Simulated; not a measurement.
# Magnetic state of 1 ML Cr on Ir(111), fcc site, 3 substrate layers from several starts

Does 1 ML Cr on Ir(111), fcc site, 3 substrate layers prefer parallel or opposed moments?

Calculated with an electronic-structure code; PBEsol; plane-wave spin-polarised DFT, collinear, PAW, relaxation of atoms; PAW set soft_1.

## (1) The starting structure

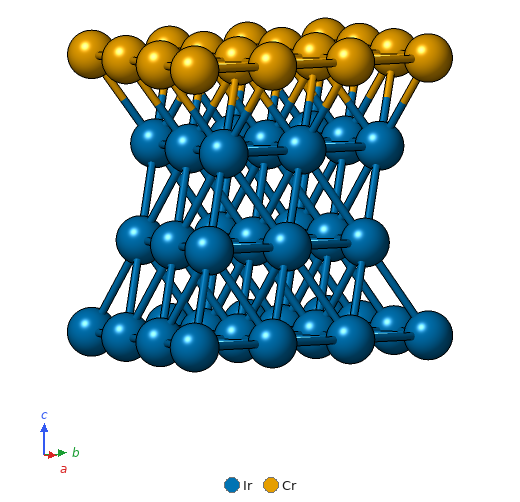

The starting structure, seen from the side, with the c axis up (iridium blue, chromium orange). 3×3×1 cells are drawn. Some periodic images of atoms are drawn too.

The cell holds 4 atoms: 3 Ir and 1 Cr. Cell: a = 2.709 Å, b = 2.709 Å, c = 20.544 Å, α = 90.0°, β = 90.0°, γ = 120.0°. pseudomorphic film on the measured substrate lattice, hard-sphere layer spacings, unrelaxed, 14 A of vacuum. Vacuum lies along c.

## (2) A first, coarse relaxation

The atoms that the input leaves free are moved downhill until their forces fall under the threshold; the cell stays fixed.

input.yaml

```yaml
crystal:
  lattice:
    - [2.709068, 0.0, 0.0]
    - [-1.354534, 2.346121, 0.0]
    - [0.0, 0.0, 20.543893]
  atoms:
    - { symbol: Ir, position: [0.0, 0.0, 0.340734] }
    - { symbol: Ir, position: [0.666667, 0.333333, 0.448403] }
    - { symbol: Ir, position: [0.333333, 0.666667, 0.556072] }
    - { symbol: Cr, position: [0.0, 0.0, 0.659266], spin: 2.5 }
magnetization:
  spin_polarized: true
kpoints:
  mp_grid: { grid: [12, 12, 1] }
hamiltonian:
  xc: pbesol
  pseudopotentials: { kind: paw, paw: { folder: soft_1 }, xc_functional: pbe }
scf:
  occupations: { method: fermi_dirac, width: 0.1 }
  lower_state_search: "off"
relax:
  adjacent_minimum: "off"
  f_tol: 0.05
  max_steps: 40
```

Started as:

```sh
dft run input.yaml --threads 4 --pin off --max-ram 8192MiB --backend cpu --events-out ev --progress --plain --runs-dir out
```

Numbers of over 12 decimals in the logs are rounded to 6 here.

The log of the run:

```text
Warning: the atoms were moved onto the symmetric positions of the space group found under crystal.symmetry.tolerance 1.0e-5 (fractional; no operation is sought that the atoms, as they stand in a round, miss by more than twice it, and no atom is moved by as much as it), and the run uses the moved positions. Before a round's move an operation carried an atom to 2.71e-6 Å from where it should land, the largest such dist [...]
Engine: dft, x86_64-unknown-linux-gnu
Pseudopotentials: kind: paw
Pseudopotential: Ir, paw, valence charge 17, recommended cutoff 420 eV (normal), soft_1/Ir.paw
Pseudopotential: Cr, paw, valence charge 14, recommended cutoff 420 eV (normal), soft_1/Cr.paw
Functional definition: PBEsol
  exchange = pbesol_x
  correlation = pbesol_c
Crystal: 4 atoms, lattice volume = 130.573 Å³
Basis set: ecut = 420 eV, 2595 PW (Γ), exchange–correlation on 40×40×288 points (8 copies of the dense FFT grid, shifted against one another)
Bands: 41, of which v1, the nominal top of the filled ones, is band 33 counted from 1 (32 counted from 0)
Symmetry: 6 space group operations
Space group: P3m1 (ITA 156), of the structure as read, at distance tolerance 5.1e-5 Å
Magnetic group: BNS 156.49 (UNI 1279), of the structure as read, at distance tolerance 5.1e-5 Å
k-points: 19 of 144 (time reversal used)
Non-local potential: Ir, projectors of the file, l = 0: 3, l = 1: 2, l = 2: 2, l = 3: 1
Non-local potential: Cr, projectors of the file, l = 0: 3, l = 1: 2, l = 2: 3, l = 3: 1
PAW form: soft (Blöchl's): semilocal exchange-correlation on the pseudo side does not see the compensation charge
PAW frozen core: Ir, regenerated for the run's functional, and the local potential with it (the file was generated under x = pbe(κ = 0.804, μ = 0.219515), c = pbe(β = 0.066725))
PAW frozen core: Cr, regenerated for the run's functional, and the local potential with it (the file was generated under x = pbe(κ = 0.804, μ = 0.219515), c = pbe(β = 0.066725))
PAW one-centre angular grid: Ir, 590 points (default); XC on 64 Gauss nodes
PAW one-centre angular grid: Cr, 590 points (default); XC on 64 Gauss nodes
Initial density: superposition of atomic densities (neutral atoms: chi_scale 0, normalization atom)
Starting moments: Σ|m| = 2.5 μB on 1 of 4 sites
Initial wavefunctions: pseudopotential atomic-orbital guess
Functional: x = pbesol(κ = 0.804, μ = 0.123457), c = pbesol(β = 0.046)
SCF iter   1: F=—  HF=-38751.840466 eV  |F-HF|=—  |Δ(HF+E_count)|=         —  Δρ=1.23e-1 (↑1.23e-1 ↓3.53e-2)  dr2=1.67e2  dr2_m=2.73e0  M=1.304 μB ∫|m|=1.450 μB  β_m=0.30  ethr=3.10e-3  ⟨swp⟩=8.8  Hψ=7283  notcnv=0  defer=1
preconditioner: auto → LDOS  [metal: Δε(μ)=0.005 eV  Ē_g=6.818 eV  σ=0.100 eV  W_gap=0.01  n_scr=14 (ndim 8)  ℏωp=18.7 eV  f_vac=0.503  D(μ)=6.07/eV (n_scr^D=60)]
spin=Collinear: LDOS preconditioning applied to the charge; magnetization (m = ρ↑ − ρ↓) channel mixes plain (no charge-response kernel on spin).
SCF iter   2: F=—  HF=-38748.929422 eV  |F-HF|=—  |Δ(HF+E_count)|=    2.91e0  Δρ=6.26e-2 (↑6.26e-2 ↓2.55e-2)  dr2=6.85e1  dr2_m=6.01e-1  M=1.676 μB ∫|m|=1.834 μB  β_m=0.30  ethr=3.10e-3  ⟨swp⟩=2.8  Hψ=3430  notcnv=0  defer=18
SCF iter   3: F=—  HF=-38748.037359 eV  |F-HF|=—  |Δ(HF+E_count)|=   8.92e-1  Δρ=2.50e-2 (↑2.50e-2 ↓1.92e-2)  dr2=3.30e0  dr2_m=4.09e-2  M=2.146 μB ∫|m|=2.356 μB  β_m=1.00  ethr=3.10e-3  ⟨swp⟩=3.1  Hψ=3176  notcnv=0  defer=18
SCF iter   4: F=—  HF=-38748.089227 eV  |F-HF|=—  |Δ(HF+E_count)|=   5.19e-2  Δρ=3.49e-2 (↑3.49e-2 ↓1.32e-2)  dr2=1.45e1  dr2_m=1.62e-1  M=1.869 μB ∫|m|=2.112 μB  β_m=0.30  ethr=3.10e-3  ⟨swp⟩=2.6  Hψ=3129  notcnv=0  defer=9
SCF iter   5: F=—  HF=-38747.864054 eV  |F-HF|=—  |Δ(HF+E_count)|=   2.25e-1  Δρ=5.88e-3 (↑2.43e-3 ↓5.88e-3)  dr2=4.79e-1  dr2_m=1.19e-2  M=1.912 μB ∫|m|=2.188 μB  β_m=1.00  ethr=3.10e-3  ⟨swp⟩=2.1  Hψ=2047  notcnv=0  defer=9
[...]
SCF iter  27: F=—  HF=-38747.929361 eV  |F-HF|=—  |Δ(HF+E_count)|=   2.59e-5  Δρ=1.67e-4 (↑1.67e-4 ↓1.00e-4)  dr2=1.02e-4  dr2_m=1.88e-5  M=0.035 μB ∫|m|=0.040 μB  β_m=0.87  ethr=3.98e-7  ⟨swp⟩=2.1  Hψ=2081  notcnv=0  defer=10
SCF iter  28: F=—  HF=-38747.929402 eV  |F-HF|=—  |Δ(HF+E_count)|=   4.12e-5  Δρ=1.27e-4 (↑4.27e-5 ↓1.27e-4)  dr2=5.53e-5  dr2_m=3.92e-6  M=0.018 μB ∫|m|=0.021 μB  β_m=0.88  ethr=9.62e-8  ⟨swp⟩=3.0  Hψ=5483  notcnv=0
iter 29 did not close the SCF: its close was put off for a magnetic moment that had not settled (scf_convergence_deferred on its scf_iter line)
SCF iter  29: F=-38747.929385 eV  HF=-38747.929407 eV  |F-HF|=2.20e-5  |Δ(HF+E_count)|=   4.93e-6  Δρ=3.74e-5 (↑3.74e-5 ↓2.94e-5)  dr2=2.35e-5  dr2_m=5.93e-7  M=-0.006 μB ∫|m|=0.007 μB  β_m=0.78  ethr=8.51e-8  ⟨swp⟩=4.6  Hψ=4655  notcnv=0
iter 30 did not close the SCF: its close was put off for a magnetic moment that had not settled (scf_convergence_deferred on its scf_iter line)
SCF iter  30: F=-38747.929402 eV  HF=-38747.929408 eV  |F-HF|=5.50e-6  |Δ(HF+E_count)|=   6.24e-7  Δρ=3.00e-5 (↑2.62e-5 ↓3.00e-5)  dr2=6.06e-6  dr2_m=7.93e-8  M=0.000 μB ∫|m|=0.001 μB  β_m=0.65  ethr=3.62e-8  ⟨swp⟩=2.2  Hψ=5035  notcnv=0
SCF iter  31: F=-38747.929407 eV  HF=-38747.929407 eV  |F-HF|=2.02e-7  |Δ(HF+E_count)|=   4.29e-7  Δρ=4.94e-6 (↑3.99e-6 ↓4.94e-6)  dr2=2.73e-7  dr2_m=1.43e-8  M=0.000 μB ∫|m|=0.001 μB  ethr=9.33e-9  ⟨swp⟩=1.6  Hψ=4304  notcnv=0
WARN: the starting moments were not kept: the SCF closed with an absolute magnetisation of 5.8e-4 μB, where they sum to 2.5 μB in size (1 site). That is at most 0.1 of that sum. Measured as dr2_m measures the in/out step, that magnetisation stands 1.2e-7 eV from none, at or under the dr2_threshold of 6.3e-5 eV: it is no larger than a step whose dr2_m would equal this threshold. The system may hold no moment; this SCF [...]
SCF 1 converged in 31 iterations: F = -38747.929407 eV  dr2 = 2.73e-7
[...]
relax step   1: F+E_penalty+E_count = -38747.92940720 eV  Δ(F+E_penalty+E_count) = +0.000e0 eV  max|allowed force component| = 1.584e0 eV/Å  Δτ_max = 0.0000 Å  (31 SCF iters, dr2 threshold 6.25e-5 eV, accepted)
[...]
relax step   2: F+E_penalty+E_count = -38748.05142585 eV  Δ(F+E_penalty+E_count) = -1.220e-1 eV  max|allowed force component| = 6.837e-1 eV/Å  Δτ_max = 0.1156 Å  (11 SCF iters, dr2 threshold 1.00e-4 eV, accepted)
[...]
relax step   4: F+E_penalty+E_count = -38748.07245689 eV  Δ(F+E_penalty+E_count) = -2.891e-3 eV  max|allowed force component| = 4.839e-2 eV/Å  Δτ_max = 0.0198 Å  (13 SCF iters, accepted)
SCF converged after 13 iterations
Magnetization: 0.0000 μB (32.5000 up, 32.5000 down)
Absolute magnetization: 0.0000 μB (∫|ρ↑−ρ↓|, with the PAW one-centre terms)
Spin contamination: 0.0000 ħ² per cell (⟨S²⟩ above its minimum at these occupations)
Per-site moments (μB) at R_I (Å): [(8.16632316744295e-7, 1.096517), (1.652467106077795e-6, 1.096517), (2.4132736364539037e-7, 1.035234), (1.4896776028266469e-5, 1.035234)]
Free energy (F): -38748.072457 eV
Harris-Foulkes:  -38748.072457 eV  (|F-HF|=6.33e-10)
Internal energy: -38747.906215 eV  (E = F + TS)
E sigma→0 (E₀):  -38747.989336 eV
Entropy (-TS):   -0.166241 eV (-41.560 meV/atom)
Fermi energy:    6.945696 eV
--- Per-component energies (eV) ---
  E_band       = -1509.722435
  E_kinetic    = 1917.882447
  E_local      = -77454.624167  (includes V_loc(G=0)·N_el)
  E_nonlocal   = 624.639163
  E_hartree    = 37716.505558
  E_xc         = -799.002708
  E_vxc        = -911.942999  (∫ρ·V_xc dr)
  E_paw        = -28580.940756  (= ΣΔE_a)
  E_vpaw       = -1118.690181  (= ΣTr[D̂ρ^β])
  E_aug_tail   = 0.001979  (compensation charges beyond the density's cutoff)
  E_ewald      = 27826.676225
  E_core_change = 0.956044  (= ΣΔE_core)
  E_smearing   = -0.166241  (= −TS)
  E_closure    = -0.000000  (closes the sum)
  Σ components = -38748.072457   (vs F -38748.072457, Δ=0.00e0)
--- Forces (eV/Å), atoms counted from 1 ---
  atom   1  Ir     0.00000000     0.00000000     0.01385256
  atom   2  Ir     0.00000000     0.00000000    -0.04839075
  atom   3  Ir     0.00000000    -0.00000000     0.04169385
  atom   4  Cr     0.00000000     0.00000000    -0.00716109
  max |Σ_I F_I| component: 5.44e-6 eV/Å
--- Relaxed structure (4 steps of the walk, 4 accepted, 0 SCFs on fresh bases) ---
  F+E_penalty+E_count = -38748.07245689 eV   max|allowed force component| = 4.839e-2 eV/Å
  atoms:
    - { symbol: Ir, position: [4.765154092337037e-19, 0, 0.342432] }
    - { symbol: Ir, position: [0.666667, 0.333333, 0.447055] }
    - { symbol: Ir, position: [0.333333, 0.666667, 0.559726] }
    - { symbol: Cr, position: [-1.1238832368398456e-18, 0, 0.655261] }
```

Wall time 22 s (4 threads of Intel Xeon Platinum 8559C (Emerald Rapids), shared host); peak memory 0.55 GiB; 82 s of CPU time.

The steps of the relaxation:

| step | energy less that of the first step (eV) | largest force component (eV/Å) |
| --- | --- | --- |
| 1 | 0.0000 | 1.5841 |
| 2 | -0.1220 | 0.6837 |
| 3 | -0.1402 | 0.1538 |
| 4 | -0.1430 | 0.0484 |

The run keeps the 6 symmetry operations that it works with, so distortions that break them were not tested.

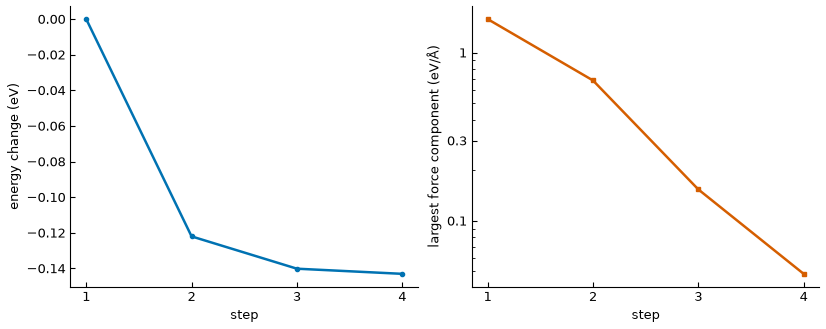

Energy and largest force along the relaxation.

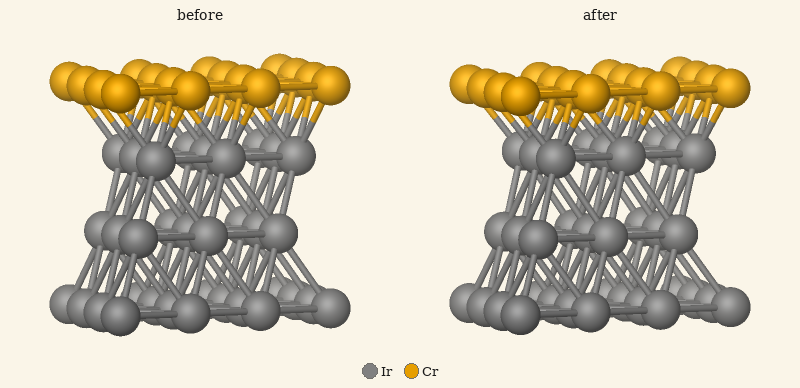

The structure before and after the relaxation, drawn at the same scale.

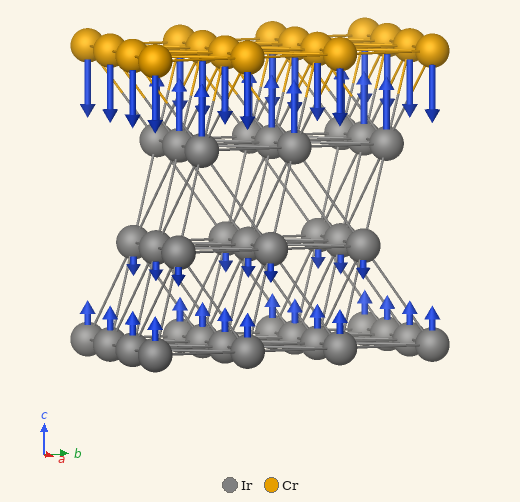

Displacements in the relaxation, exaggerated; the longest in the cell stands for 0.08 Å. 3×3×1 cells are drawn. Some periodic images of atoms are drawn too.

The atoms that moved most (Å):

| atom | dx | dy | dz | length |
| --- | --- | --- | --- | --- |
| Cr4 | 0.000 | 0.000 | -0.082 | 0.082 |
| Ir3 | 0.000 | 0.000 | 0.075 | 0.075 |
| Ir1 | 0.000 | 0.000 | 0.035 | 0.035 |
| Ir2 | 0.000 | 0.000 | -0.028 | 0.028 |

The relaxation ends 36 meV an atom lower, with a largest force component of 0.048 eV/Å.

## (3) Relaxation

The relaxation goes on from the geometry reached so far.

input.yaml, the sections that differ from step 2:

```yaml
crystal:
  lattice:
    - [2.70906759, 0.0, 0.0]
    - [-1.3545338, 2.34612135, 0.0]
    - [0.0, 0.0, 20.543893]
  atoms:
    - { symbol: Ir, position: [0.0, 0.0, 0.34243195] }
    - { symbol: Ir, position: [0.66666667, 0.33333333, 0.44705543] }
    - { symbol: Ir, position: [0.33333333, 0.66666667, 0.55972632] }
    - { symbol: Cr, position: [0.0, 0.0, 0.65526131], spin: 2.5 }
kpoints:
  mp_grid: { grid: [18, 18, 1] }
relax:
  adjacent_minimum: "off"
  f_tol: 0.01
  max_steps: 60
# magnetization, hamiltonian, scf: as in step 2
```

The log of the run:

```text
[...]
Crystal: 4 atoms, lattice volume = 130.573 Å³
Basis set: ecut = 420 eV, 2595 PW (Γ), exchange–correlation on 40×40×288 points (8 copies of the dense FFT grid, shifted against one another)
Bands: 41, of which v1, the nominal top of the filled ones, is band 33 counted from 1 (32 counted from 0)
Symmetry: 6 space group operations
[...]
k-points: 37 of 324 (time reversal used)
[...]
Starting moments: Σ|m| = 2.5 μB on 1 of 4 sites
[...]
SCF iter   1: F=—  HF=-38751.665620 eV  |F-HF|=—  |Δ(HF+E_count)|=         —  Δρ=1.15e-1 (↑1.15e-1 ↓3.40e-2)  dr2=1.32e2  dr2_m=2.42e0  M=1.462 μB ∫|m|=1.592 μB  β_m=0.30  ethr=3.10e-3  ⟨swp⟩=8.8  Hψ=14264  notcnv=0  defer=2
[...]
SCF iter  15: F=—  HF=-38748.003838 eV  |F-HF|=—  |Δ(HF+E_count)|=   6.95e-3  Δρ=6.51e-3 (↑6.51e-3 ↓6.25e-3)  dr2=6.05e-3  dr2_m=4.86e-2  M=0.859 μB ∫|m|=1.045 μB  β_m=0.30  ethr=4.90e-7  ⟨swp⟩=3.0  Hψ=5994  notcnv=0  defer=19
[...]
spin-set hold released at iteration 15 (site moments' squared step at or under half its running peak, from the soft ceiling on): the magnetisation degrees of freedom join the quasi-Newton model from the next iteration; the mixer history was flushed
SCF iter  16: F=—  HF=-38748.010837 eV  |F-HF|=—  |Δ(HF+E_count)|=   7.00e-3  Δρ=6.19e-3 (↑6.19e-3 ↓6.16e-3)  dr2=9.05e-3  dr2_m=4.55e-2  M=0.793 μB ∫|m|=0.973 μB  β_m=0.47  ethr=4.90e-7  ⟨swp⟩=2.5  Hψ=4779  notcnv=0  defer=19
[...]
SCF iter  34: F=-38748.067347 eV  HF=-38748.067347 eV  |F-HF|=3.04e-9  |Δ(HF+E_count)|=   7.64e-9  Δρ=7.70e-7 (↑7.70e-7 ↓6.27e-7)  dr2=4.08e-9  dr2_m=4.00e-10  M=0.000 μB ∫|m|=0.000 μB  ethr=1.37e-11  ⟨swp⟩=1.0  Hψ=9715  notcnv=0
[...]
SCF 1 converged in 34 iterations: F = -38748.067347 eV  dr2 = 4.08e-9
[...]
relax step   1: F+E_penalty+E_count = -38748.06734673 eV  Δ(F+E_penalty+E_count) = +0.000e0 eV  max|allowed force component| = 4.457e-2 eV/Å  Δτ_max = 0.0000 Å  (34 SCF iters, dr2 threshold 2.50e-6 eV, accepted)
[...]
relax step   2: F+E_penalty+E_count = -38748.06730106 eV  Δ(F+E_penalty+E_count) = +4.567e-5 eV  max|allowed force component| = 4.284e-2 eV/Å  Δτ_max = 0.0060 Å  (12 SCF iters, dr2 threshold 1.24e-7 eV, rejected (line search))
[...]
relax step   4: F+E_penalty+E_count = -38748.06730086 eV  Δ(F+E_penalty+E_count) = +4.587e-5 eV  max|allowed force component| = 4.286e-2 eV/Å  Δτ_max = 0.0060 Å  (11 SCF iters, dr2 threshold 1.24e-7 eV, rejected (line search))
[...]
relax step   5: F+E_penalty+E_count = -38748.06743197 eV  Δ(F+E_penalty+E_count) = -8.523e-5 eV  max|allowed force component| = 2.615e-3 eV/Å  Δτ_max = 0.0027 Å  (11 SCF iters, accepted)
SCF converged after 11 iterations
Magnetization: 0.0000 μB (32.5000 up, 32.5000 down)
Absolute magnetization: 0.0000 μB (∫|ρ↑−ρ↓|, with the PAW one-centre terms)
[...]
Per-site moments (μB) at R_I (Å): [(-5.328231775275932e-7, 1.095965), (2.4407064313682027e-7, 1.095965), (1.9519853686275286e-6, 1.035092), (1.7632265781597972e-6, 1.035092)]
Free energy (F): -38748.067432 eV
[...]
Internal energy: -38747.902223 eV  (E = F + TS)
E sigma→0 (E₀):  -38747.984828 eV
Entropy (-TS):   -0.165209 eV (-41.302 meV/atom)
Fermi energy:    6.953868 eV
[...]
--- Forces (eV/Å), atoms counted from 1 ---
  atom   1  Ir     0.00000000     0.00000000     0.00045044
  atom   2  Ir     0.00000000     0.00000000    -0.00067285
  atom   3  Ir     0.00000000    -0.00000000     0.00261442
  atom   4  Cr     0.00000000     0.00000000    -0.00239351
  max |Σ_I F_I| component: 1.50e-6 eV/Å
--- Relaxed structure (5 steps of the walk, 3 accepted, 0 SCFs on fresh bases) ---
  F+E_penalty+E_count = -38748.06743197 eV   max|allowed force component| = 2.615e-3 eV/Å
  atoms:
    - { symbol: Ir, position: [0, 0, 0.342383] }
    - { symbol: Ir, position: [0.666667, 0.333333, 0.446925] }
    - { symbol: Ir, position: [0.333333, 0.666667, 0.559827] }
    - { symbol: Cr, position: [0, 0, 0.655340] }
```

It took 48 s on 4 threads; peak memory 0.68 GiB.

No atom moved by 0.005 Å in the relaxation.

## (4) Run 1 (ferro +)

The density is converged from the given moments; the state reached depends on that start.

All moments start parallel, the simplest order.

input.yaml, the sections that differ from step 3:

```yaml
crystal:
  lattice:
    - [2.70906759, 0.0, 0.0]
    - [-1.3545338, 2.34612135, 0.0]
    - [0.0, 0.0, 20.543893]
  atoms:
    - { symbol: Ir, position: [0.0, 0.0, 0.34238253] }
    - { symbol: Ir, position: [0.66666667, 0.33333333, 0.44692533] }
    - { symbol: Ir, position: [0.33333333, 0.66666667, 0.5598268] }
    - { symbol: Cr, position: [0.0, 0.0, 0.65534034], spin: 2.5 }
scf:
  occupations: { method: fermi_dirac, width: 0.1 }
checkpoint:
  write: ground.run
  compress: false
  write_wavefunctions: false
  write_every: 100000
# magnetization, kpoints, hamiltonian: as in step 3
# relax: removed
```

The log of the run:

```text
[...]
Crystal: 4 atoms, lattice volume = 130.573 Å³
Basis set: ecut = 420 eV, 2595 PW (Γ)
Bands: 41, of which v1, the nominal top of the filled ones, is band 33 counted from 1 (32 counted from 0)
Symmetry: 6 space group operations
[...]
k-points: 37 of 324 (time reversal used)
[...]
Starting moments: Σ|m| = 2.5 μB on 1 of 4 sites
[...]
SCF iter   1: F=—  HF=-38750.477922 eV  |F-HF|=—  |Δ(HF+E_count)|=         —  Δρ=7.81e-2 (↑7.81e-2 ↓2.27e-2)  dr2=1.64e1  dr2_m=1.95e0  M=0.879 μB ∫|m|=0.968 μB  β_m=0.30  ethr=3.10e-3  ⟨swp⟩=8.7  Hψ=14228  notcnv=0  defer=2
[...]
SCF iter  17: F=-38748.067423 eV  HF=-38748.067423 eV  |F-HF|=6.77e-10  |Δ(HF+E_count)|=  6.55e-11  Δρ=2.47e-7 (↑2.47e-7 ↓2.13e-7)  dr2=7.04e-10  dr2_m=1.65e-11  M=0.000 μB ∫|m|=0.000 μB  ethr=1.00e-12  ⟨swp⟩=2.3  Hψ=5758  notcnv=0
SCF 1 converged in 17 iterations: F = -38748.067423 eV  dr2 = 7.04e-10
[...]
SCF converged after 17 iterations
Magnetization: 0.0000 μB (32.5000 up, 32.5000 down)
Absolute magnetization: 0.0000 μB (∫|ρ↑−ρ↓|, with the PAW one-centre terms)
[...]
Per-site moments (μB) at R_I (Å): [(5.71409275198179e-6, 1.095965), (2.2418477069216145e-6, 1.095965), (-3.6684818874498186e-7, 1.035092), (-9.346087471019094e-7, 1.035092)]
Free energy (F): -38748.067423 eV
[...]
Internal energy: -38747.902214 eV  (E = F + TS)
E sigma→0 (E₀):  -38747.984818 eV
Entropy (-TS):   -0.165208 eV (-41.302 meV/atom)
Fermi energy:    6.953911 eV
[...]
```

It took 9.9 s on 4 threads; peak memory 0.64 GiB.

The site moment vanishes on all atoms.

The run ends non-magnetic by the rule used here (no moment over 0.15 μB; the largest is 0.000).

(Part 1 of 2 ends here.)

[Logs and program files are shortened in this print: banners, set-up blocks, solver, clock and traceback lines can be left out without a mark of their own.]

[Logs are printed without paths, hosts, clocks, repeated set-up lines and the standing remarks that a program may print on its own settings, such as how far it seeks lower states.]

[Hosts, paths, dates, database ids (printed as entryN), source tags and the programs' standing remarks are cut or masked in the printed files.]

[Where a cell is said to come from a database of computed structures, the database is the Materials Project.]
